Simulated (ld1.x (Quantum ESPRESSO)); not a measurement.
**An RRKJ potential for nickel, from input to tests**

Aim: build the potential from the settings below, then test how well it stands in for the atom: other configurations, scattering, ghost states and the plane-wave cutoff that it needs.

Program: ld1.x (Quantum ESPRESSO) 7.5. Reference atom: PBEsol, scalar-relativistic, spherical and spin-unpolarised. All values are calculated.

### 1 The atom and the settings

Typed settings, in words:

- element: nickel (Ni, Z = 28)
- type: norm-conserving RRKJ (Kleinman–Bylander form)
- frozen core: [Ne]
- valence charge: 18
- reference configuration: 3s2 3p6 3d8 4s2 4p0
- partial waves: 3s (bound): rc 0.80 bohr; 3p (bound): rc 1.20 bohr; 4f channel at -0.2 Ry: rc 0.95 bohr; 3d (bound): rc 1.15 bohr
- occupied shells without a wave: 4s
- local potential: the d channel
- core correction: a·sin(br)/r model core inside 0.45 bohr

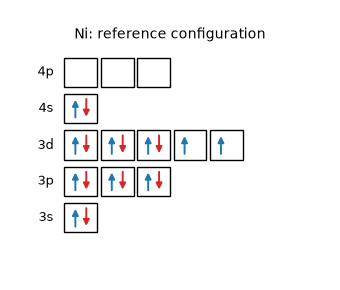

The outer shells as boxes. The arrows follow Hund's rule for the drawing; the calculation itself is spin-unpolarised.

An earlier all-electron run gives the scale for the radii.

All-electron outer shells of the reference configuration (PBEsol, scalar-relativistic, ld1.x):

```json
{"shell": "2s", "level (eV)": "-980.86", "outermost node (bohr)": "0.07", "outermost maximum (bohr)": "0.21"}
{"shell": "2p", "level (eV)": "-844.17", "outermost node (bohr)": "–", "outermost maximum (bohr)": "0.16"}
{"shell": "3s", "level (eV)": "-110.78", "outermost node (bohr)": "0.30", "outermost maximum (bohr)": "0.64"}
{"shell": "3p", "level (eV)": "-71.25", "outermost node (bohr)": "0.27", "outermost maximum (bohr)": "0.65"}
{"shell": "3d", "level (eV)": "-8.90", "outermost node (bohr)": "–", "outermost maximum (bohr)": "0.63"}
{"shell": "4s", "level (eV)": "-5.66", "outermost node (bohr)": "0.92", "outermost maximum (bohr)": "2.24"}
{"shell": "4p", "level (eV)": "-1.19", "outermost node (bohr)": "1.00", "outermost maximum (bohr)": "3.14"}
```

### 2 Generation

Contents of Ni.in:

```
 &input
   title='Ni', zed=28., rel=1, dft='PBESOL', iswitch=3,
   config='[Ar] 3d8 4s2 4p0 4f-2',
   nld=4, rlderiv=1.30, eminld=-10.0, emaxld=5.0, deld=0.04
 /
 &inputp
   pseudotype=2, tm=.false., rho0=0.005, lloc=2,
   nlcc=.true., rcore=0.45,
   file_pseudopw='Ni.UPF', file_wfcaegen='ae.wfc', file_wfcncgen='nc.wfc', file_beta='beta', file_chi='chi'
 /
4
3S  1  0   2.00   0.00  0.80  0.80  0.0
3P  2  1   6.00   0.00  1.20  1.20  0.0
4F  4  3  -2.00  -0.20  0.95  0.95  0.0
3D  3  2   8.00   0.00  1.15  1.15  0.0
 &test
   configts(1)='3s2 3p6 3d8 4s2 4p0'
 /
```

Run with:

```
ld1.x < Ni.in > Ni.out
```

Output in Ni.out (without the banner and most projector matrices):

```text
     Program LD1 v.7.5
     --------------------------- All-electron run ----------------------------

     Ni
     scalar relativistic calculation

     atomic number is 28.00
     dft =PBESOL   lsd =0 sic =0 latt =0  beta=0.20 tr2=1.0E-14
     Exchange-correlation= PBESOL
                           (   1   4  10   8   0   0   0)
     mesh =1195 r(mesh) =  98.77016 a.u. xmin = -7.00 dx = 0.01250
     1 Ry =  13.60569312 eV, c = 137.03599908

     n l     nl                  e(Ry)          e(Ha)          e(eV)
     1 0     1S 1( 2.00)      -603.0081      -301.5041     -8204.3437
     2 0     2S 1( 2.00)       -72.0919       -36.0459      -980.8602
     2 1     2P 1( 6.00)       -62.0452       -31.0226      -844.1684
     3 0     3S 1( 2.00)        -8.1420        -4.0710      -110.7772
     3 1     3P 1( 6.00)        -5.2371        -2.6186       -71.2545
     3 2     3D 1( 8.00)        -0.6542        -0.3271        -8.9004
     4 0     4S 1( 2.00)        -0.4162        -0.2081        -5.6621
     4 1     4P 1( 0.00)        -0.0876        -0.0438        -1.1922

     final scf error:  5.1E-15 reached in  39 iterations

     Etot =   -3038.473244 Ry,   -1519.236622 Ha,  -41340.534517 eV

     Ekin =    3080.334450 Ry,    1540.167225 Ha,   41910.085242 eV
     Encl =   -7295.645835 Ry,   -3647.822917 Ha,  -99262.318363 eV
     Eh   =    1300.641018 Ry,     650.320509 Ha,   17696.122551 eV
     Exc  =    -123.802877 Ry,     -61.901438 Ha,   -1684.423945 eV

     normalization and overlap integrals

     s(1S/1S) =  1.000000  <r> =   0.0541  <r2> =    0.0039  r(max) =   0.0353
     s(2S/2S) =  1.000000  <r> =   0.2451  <r2> =    0.0709  r(max) =   0.2055
     s(2P/2P) =  1.000000  <r> =   0.2154  <r2> =    0.0570  r(max) =   0.1641
     s(3S/3S) =  1.000000  <r> =   0.7406  <r2> =    0.6339  r(max) =   0.6410
     s(3P/3P) =  1.000000  <r> =   0.7790  <r2> =    0.7171  r(max) =   0.6491
     s(3D/3D) =  1.000000  <r> =   1.0113  <r2> =    1.3894  r(max) =   0.6252
     s(4S/4S) =  1.000000  <r> =   2.7945  <r2> =    9.1358  r(max) =   2.2374
     s(4P/4P) =  1.000000  <r> =   4.3319  <r2> =   22.9842  r(max) =   3.1355

     ------------------------ End of All-electron run ------------------------

     --------------------- Generating NC pseudopotential ---------------------

      Generating local pot.: lloc=2, matching radius rcloc =   1.1500

      Computing core charge for nlcc:

       r > 0.45 : true rho core
       r < 0.45 : rho core = a sin(br)/r    a=  18.69  b=   6.03

      Integrated core pseudo-charge :   3.72

      Wfc   3S  rcut= 0.793  Estimated cut-off energy=       76.38 Ry
      Using 4 Bessel functions for this wfc, rho(0) = 0.005
      This function has    0 nodes for 0 < r <    0.793

      Wfc   3P  rcut= 1.213  Estimated cut-off energy=      123.97 Ry
      This function has    0 nodes for 0 < r <    1.213

      Wfc   4F  rcut= 0.944  Estimated cut-off energy=      313.18 Ry
      This function has    0 nodes for 0 < r <    0.944

     ------------------- End of pseudopotential generation -------------------

     [... the all-electron block is printed once more ...]


     Computing logarithmic derivative in   1.29896
     Computing logarithmic derivative in   1.29896
     Computing the partial wave expansion
     R is outside the sphere for l=    0 j= 0.00
     R is outside the sphere for l=    1 j= 0.00
       no projector for channel:   2
     R is outside the sphere for l=    3 j= 0.00

     ---------------------- Testing the pseudopotential ----------------------

     Ni
     scalar relativistic calculation

     atomic number is 28.00   valence charge is 18.00
     dft =PBESOL   lsd =0 sic =0 latt =0  beta=0.20 tr2=1.0E-14
     mesh =1195 r(mesh) =  98.77016 xmin = -7.00 dx = 0.01250

     n l     nl             e AE (Ry)        e PS (Ry)    De AE-PS (Ry)
     1 0     3S   1( 2.00)       -8.14198       -8.14197       -0.00001
     2 1     3P   1( 6.00)       -5.23711       -5.23711        0.00000
     3 2     3D   1( 8.00)       -0.65417       -0.65418        0.00001
     2 0     4S   1( 2.00)       -0.41616       -0.40543       -0.01073  !
     3 1     4P   1( 0.00)       -0.08762       -0.08440       -0.00322

     eps = 2.2E-15  iter = 19

     Etot =   -3038.473244 Ry,   -1519.236622 Ha,  -41340.534517 eV
     Etotps =  -342.128125 Ry,    -171.064063 Ha,   -4654.890284 eV

     Ekin =     189.064491 Ry,      94.532246 Ha,    2572.353445 eV
     Encl =    -834.032220 Ry,    -417.016110 Ha,  -11347.586434 eV
     Ehrt =     292.448006 Ry,     146.224003 Ha,    3978.957822 eV
     Ecxc =     -40.199983 Ry,     -20.099992 Ha,    -546.948633 eV
     (Ecc =      -5.130494 Ry,      -2.565247 Ha,     -69.803928 eV)
     Epseu=      50.591580 Ry,      25.295790 Ha,     688.333516 eV

     ---------------------- End of pseudopotential test ----------------------
```

Wall time 1.8 s (1 thread of Neoverse-V1, shared host). This counts the later configuration tests of the new file too.

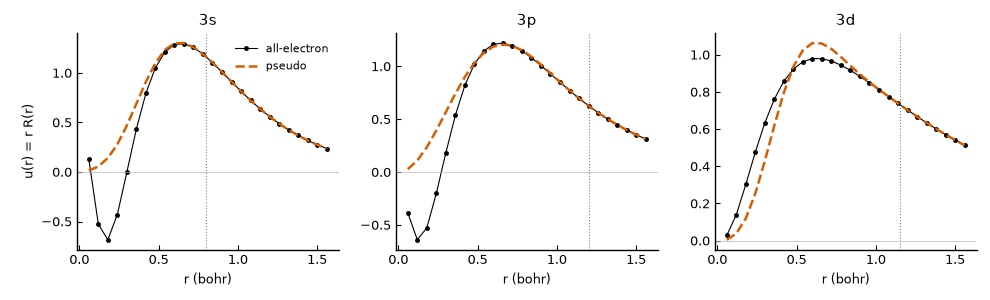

All-electron and pseudo partial waves (3s, 3p, 3d), with the matching radii dotted. The curves join 26 sampled radii, too few to resolve the innermost nodes.

### 3 Testing the new file in other configurations

Contents of Ni.test.in:

```
 &input
   title='Ni', zed=28., rel=1, dft='PBESOL', iswitch=2,
   config='[Ar] 3d8 4s2 4p0 4f-2'
 /
 &test
   file_pseudo='Ni.UPF', nconf=8,
   configts(1)='3s2 3p6 3d8 4s2 4p0',
   configts(2)='3s2 3p6 3d8 4s1 4p0',
   configts(3)='3s2 3p6 3d8 4s0 4p0',
   configts(4)='3s2 3p6 3d7 4s0 4p0',
   configts(5)='3s2 3p6 3d9 4s1 4p0',
   configts(6)='3s2 3p5 3d8 4s2 4p0',
   configts(7)='3s2 3p6 3d8 4s0 4p1',
   configts(8)='3s1 3p6 3d8 4s2 4p0'
 /
```

Run with:

```
ld1.x < Ni.test.in > Ni.test.out
```

Ni.test.out, the pseudopotential blocks:

```text
     ---------------------- Testing the pseudopotential ----------------------

     Ni
     scalar relativistic calculation

     atomic number is 28.00   valence charge is 18.00
     dft =PBESOL   lsd =0 sic =0 latt =0  beta=0.20 tr2=1.0E-14
     mesh =1195 r(mesh) =  98.77016 xmin = -7.00 dx = 0.01250

     n l     nl             e AE (Ry)        e PS (Ry)    De AE-PS (Ry)
     1 0     3S   1( 2.00)       -8.14198       -8.14197       -0.00001
     2 1     3P   1( 6.00)       -5.23711       -5.23711        0.00000
     3 2     3D   1( 8.00)       -0.65417       -0.65418        0.00001
     2 0     4S   1( 2.00)       -0.41616       -0.40543       -0.01073  !
     3 1     4P   1( 0.00)       -0.08762       -0.08440       -0.00322

     eps = 5.5E-15  iter = 19

     Etot =   -3038.473244 Ry,   -1519.236622 Ha,  -41340.534517 eV
     Etotps =  -342.128126 Ry,    -171.064063 Ha,   -4654.890287 eV

     Ekin =     189.064491 Ry,      94.532245 Ha,    2572.353442 eV
     Encl =    -834.032219 Ry,    -417.016109 Ha,  -11347.586426 eV
     Ehrt =     292.448006 Ry,     146.224003 Ha,    3978.957827 eV
     Ecxc =     -40.199983 Ry,     -20.099992 Ha,    -546.948633 eV
     (Ecc =      -5.130494 Ry,      -2.565247 Ha,     -69.803928 eV)
     Epseu=      50.591579 Ry,      25.295790 Ha,     688.333504 eV

     ---------------------- End of pseudopotential test ----------------------

     ---------------------- Testing the pseudopotential ----------------------

     Ni
     [...]
     n l     nl             e AE (Ry)        e PS (Ry)    De AE-PS (Ry)
     1 0     3S   1( 2.00)       -8.81180       -8.81773        0.00593  !
     2 1     3P   1( 6.00)       -5.90798       -5.91364        0.00567  !
     3 2     3D   1( 8.00)       -1.31961       -1.32632        0.00671  !
     2 0     4S   1( 1.00)       -0.96845       -0.97733        0.00888  !
     3 1     4P   1( 0.00)       -0.55314       -0.57268        0.01954  !

     eps = 7.4E-15  iter = 12

     Etot =   -3037.787020 Ry,   -1518.893510 Ha,  -41331.197968 eV
     Etotps =  -341.443921 Ry,    -170.721960 Ha,   -4645.581201 eV
     dEtot_ae =       0.686224 Ry
     dEtot_ps =       0.684205 Ry,   Delta E=       0.002019 Ry

     [...]
     ---------------------- End of pseudopotential test ----------------------

     ---------------------- Testing the pseudopotential ----------------------

     Ni
     [...]
     n l     nl             e AE (Ry)        e PS (Ry)    De AE-PS (Ry)
     1 0     3S   1( 2.00)       -9.58546       -9.59751        0.01206  !
     2 1     3P   1( 6.00)       -6.68239       -6.69396        0.01157  !
     3 2     3D   1( 8.00)       -2.08291       -2.09816        0.01525  !
     2 0     4S   1( 0.00)       -1.57641       -1.61866        0.04225  !
     3 1     4P   1( 0.00)       -1.08772       -1.14847        0.06075  !

     eps = 3.5E-15  iter = 11

     Etot =   -3036.518386 Ry,   -1518.259193 Ha,  -41313.937317 eV
     Etotps =  -340.150462 Ry,    -170.075231 Ha,   -4627.982804 eV
     dEtot_ae =       1.954858 Ry
     dEtot_ps =       1.977664 Ry,   Delta E=      -0.022805 Ry

     [...]
     ---------------------- End of pseudopotential test ----------------------

     ---------------------- Testing the pseudopotential ----------------------

     Ni
     [...]
     n l     nl             e AE (Ry)        e PS (Ry)    De AE-PS (Ry)
     1 0     3S   1( 2.00)      -11.04312      -11.05524        0.01212  !
     2 1     3P   1( 6.00)       -8.12347       -8.13542        0.01195  !
     3 2     3D   1( 7.00)       -3.45662       -3.46882        0.01221  !
     2 0     4S   1( 0.00)       -2.43992       -2.48640        0.04648  !
     3 1     4P   1( 0.00)       -1.84973       -1.91777        0.06804  !

     eps = 8.2E-16  iter = 13

     Etot =   -3033.766837 Ry,   -1516.883419 Ha,  -41276.500594 eV
     Etotps =  -337.384937 Ry,    -168.692468 Ha,   -4590.355914 eV
     dEtot_ae =       4.706407 Ry
     dEtot_ps =       4.743189 Ry,   Delta E=      -0.036782 Ry

     [...]
     ---------------------- End of pseudopotential test ----------------------

     ---------------------- Testing the pseudopotential ----------------------

     Ni
     [...]
     n l     nl             e AE (Ry)        e PS (Ry)    De AE-PS (Ry)
     1 0     3S   1( 2.00)       -7.77052       -7.76872       -0.00180
     2 1     3P   1( 6.00)       -4.87533       -4.87350       -0.00183
     3 2     3D   1( 9.00)       -0.34286       -0.34334        0.00047
     2 0     4S   1( 1.00)       -0.33024       -0.32848       -0.00177
     3 1     4P   1( 0.00)       -0.05116       -0.05379        0.00263

     eps = 4.0E-15  iter = 29

     Etot =   -3038.591457 Ry,   -1519.295729 Ha,  -41342.142892 eV
     Etotps =  -342.252287 Ry,    -171.126144 Ha,   -4656.579588 eV
     dEtot_ae =      -0.118213 Ry
     dEtot_ps =      -0.124161 Ry,   Delta E=       0.005948 Ry

     [...]
     ---------------------- End of pseudopotential test ----------------------

     ---------------------- Testing the pseudopotential ----------------------

     Ni
     [...]
     n l     nl             e AE (Ry)        e PS (Ry)    De AE-PS (Ry)
     1 0     3S   1( 2.00)       -9.40225       -9.41322        0.01097  !
     2 1     3P   1( 5.00)       -6.48317       -6.49215        0.00898  !
     3 2     3D   1( 8.00)       -1.82450       -1.83563        0.01113  !
     2 0     4S   1( 2.00)       -1.11166       -1.10375       -0.00790  !
     3 1     4P   1( 0.00)       -0.64662       -0.64907        0.00246

     eps = 9.0E-15  iter = 22

     Etot =   -3032.637809 Ry,   -1516.318905 Ha,  -41261.139389 eV
     Etotps =  -336.286292 Ry,    -168.143146 Ha,   -4575.408087 eV
     dEtot_ae =       5.835434 Ry
     dEtot_ps =       5.841834 Ry,   Delta E=      -0.006400 Ry

     [...]
     ---------------------- End of pseudopotential test ----------------------

     ---------------------- Testing the pseudopotential ----------------------

     Ni
     [...]
     n l     nl             e AE (Ry)        e PS (Ry)    De AE-PS (Ry)
     1 0     3S   1( 2.00)       -8.93360       -8.93338       -0.00021
     2 1     3P   1( 6.00)       -6.02985       -6.02940       -0.00044
     3 2     3D   1( 8.00)       -1.43640       -1.43798        0.00158
     2 0     4S   1( 0.00)       -1.04082       -1.04516        0.00435
     3 1     4P   1( 1.00)       -0.61650       -0.62691        0.01040  !

     eps = 2.8E-15  iter = 18

     Etot =   -3037.367138 Ry,   -1518.683569 Ha,  -41325.485179 eV
     Etotps =  -341.032387 Ry,    -170.516193 Ha,   -4639.981997 eV
     dEtot_ae =       1.106106 Ry
     dEtot_ps =       1.095739 Ry,   Delta E=       0.010367 Ry

     [...]
     ---------------------- End of pseudopotential test ----------------------

     ---------------------- Testing the pseudopotential ----------------------

     Ni
     [...]
     n l     nl             e AE (Ry)        e PS (Ry)    De AE-PS (Ry)
     1 0     3S   1( 1.00)       -9.41915       -9.43258        0.01344  !
     2 1     3P   1( 6.00)       -6.49896       -6.51005        0.01109  !
     3 2     3D   1( 8.00)       -1.83955       -1.85098        0.01143  !
     2 0     4S   1( 2.00)       -1.11168       -1.10391       -0.00777  !
     3 1     4P   1( 0.00)       -0.64636       -0.64899        0.00263

     eps = 9.3E-15  iter = 19

     Etot =   -3029.718043 Ry,   -1514.859021 Ha,  -41221.413939 eV
     Etotps =  -333.364484 Ry,    -166.682242 Ha,   -4535.654864 eV
     dEtot_ae =       8.755201 Ry
     dEtot_ps =       8.763642 Ry,   Delta E=      -0.008441 Ry

     [...]
     ---------------------- End of pseudopotential test ----------------------
```

Excitation and ionisation energies from 3s2 3p6 3d8 4s2 4p0, with the error of the potential.

| valence configuration | charge | ΔE all-electron (eV) | error AE − PS (meV) |
| --- | --- | --- | --- |
| 3s2 3p6 3d8 4s1 4p0 | +1 | 9.337 | +27 |
| 3s2 3p6 3d8 4s0 4p0 | +2 | 26.597 | -310 |
| 3s2 3p6 3d7 4s0 4p0 | +3 | 64.034 | -500 |
| 3s2 3p6 3d9 4s1 4p0 | 0 | -1.608 | +81 |
| 3s2 3p5 3d8 4s2 4p0 | +1 | 79.395 | -87 |
| 3s2 3p6 3d8 4s0 4p1 | +1 | 15.049 | +141 |
| 3s1 3p6 3d8 4s2 4p0 | +1 | 119.121 | -115 |

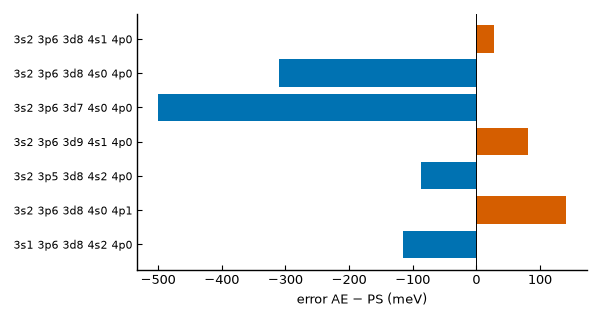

Error of the potential in each test configuration.

### 4 Scattering by logarithmic derivatives

Taken from the files of the generation run. The phase is arctan(r·u′/u) with u = r·R, unwrapped, with energies in Ry. A pole is an energy at which the radial function vanishes at the test radius. The pseudo phase is shifted by a multiple of π to meet the all-electron one at the reference energy. Levels narrower than the energy grid can be missing from the poles. The last column is the largest difference on the grid between −1 and +1 Ry.

| channel | radius (bohr) | reference (Ry) | poles AE | poles PS | window around the reference with phases within 0.05 rad (Ry) | largest difference near zero (rad) |
| --- | --- | --- | --- | --- | --- | --- |
| s | 1.30 | -8.14 | -7.01 | -7.00 | the whole range | 0.018 |
| p | 1.30 | -5.24 | -3.84 | -3.82 | below 4.0 | 0.015 |
| d | 1.30 | -0.65 | 1.19 | 1.27 | the whole range | 0.008 |
| f | 1.30 | -0.20 | none | none | the whole range | 0.000 |

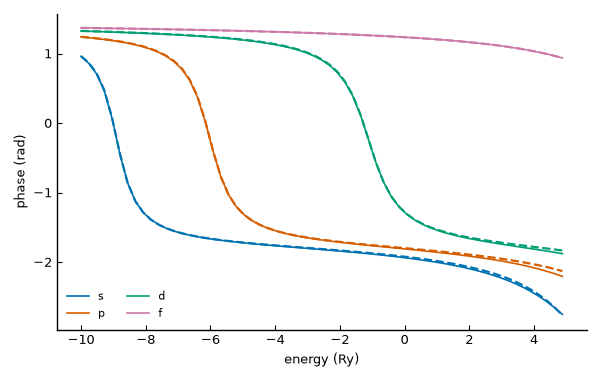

All-electron (solid) and pseudo (dashed) phases against energy.

### 5 Cutoff and ghost test in a Bessel basis

A separate test, outside the generator: the pseudo-atom's Hamiltonian at the reference potential is diagonalised in spherical Bessel functions j_l(qr) that vanish at 20 bohr, with q² up to the cutoff.

All-electron valence levels (Ry): 3s -8.1420, 4s -0.4162, 3p -5.2371, 4p -0.0876, 3d -0.6542. The lowest levels of each channel (Ry) by cutoff; the last column sums, over occupied levels, occupation times the distance from the level at 400 Ry. A positive value at high cutoff is not a bound level.

| cutoff (Ry) | s #1 | s #2 | p #1 | p #2 | f #1 | d #1 | Σ f·Δε (mRy) |
| --- | --- | --- | --- | --- | --- | --- | --- |
| 8 | -6.4234 | -0.2851 | -1.3830 | 0.0006 | 0.1135 | 0.0637 | 32546.0 |
| 25 | -7.3332 | -0.3866 | -4.1776 | -0.0583 | 0.1135 | 0.0632 | 13751.3 |
| 50 | -7.6007 | -0.3919 | -5.1684 | -0.0819 | 0.1135 | 0.0605 | 7240.1 |
| 100 | -8.0732 | -0.4030 | -5.2371 | -0.0843 | 0.1135 | -0.4911 | 1447.7 |
| 180 | -8.1373 | -0.4051 | -5.2371 | -0.0844 | 0.1135 | -0.6538 | 13.2 |
| 230 | -8.1398 | -0.4052 | -5.2371 | -0.0844 | 0.1135 | -0.6540 | 6.7 |
| 300 | -8.1419 | -0.4054 | -5.2371 | -0.0844 | 0.1135 | -0.6541 | 0.9 |
| 400 | -8.1421 | -0.4054 | -5.2371 | -0.0844 | 0.1135 | -0.6542 | 0.0 |

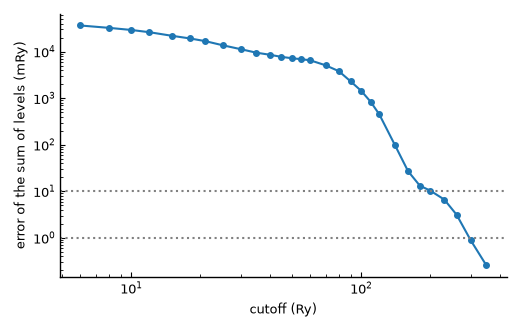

Occupation-weighted error of the valence levels against the cutoff; the dotted lines mark 10 and 1 mRy.

The sum stays within 10 mRy from 230 Ry and within 1 mRy from 300 Ry. The sum leaves out empty levels, which can need more. Ghost test: no level below the all-electron spectrum of its channel (s, p, f, d tested).

### 6 What came out

| quantity | value |
| --- | --- |
| cutoffs for 10 and 1 mRy, occupied levels | 230 Ry and 300 Ry |
| bound ghosts | none found |
| largest miss of a reference level | 146 meV (4s) |
| largest test error (AE − PS) | -500 meV, for 3s2 3p6 3d7 4s0 4p0 |
| largest phase difference near zero energy, channels read | 0.018 rad |

What this shows: Already in the reference configuration the 4s level is off by 146 meV; it has no partial wave or projector of its own. By total energies transferability is poor: the largest error is 500 meV on 64.0 eV, for 3s2 3p6 3d7 4s0 4p0. That test lies far up in energy; among those under 40 eV, nearer to bonding, the largest error is 310 meV. It counts as very hard, with 230 Ry needed at the looser tolerance. The slowest occupied level is 3s: taken alone it needs 260 Ry to come within 1 mRy, against 180 Ry for 3d. It is free of bound ghosts as far as tested. Near zero energy the phases of the channels with partial waves agree within 0.018 rad. These are tests on the free atom; a crystal test is still owed.
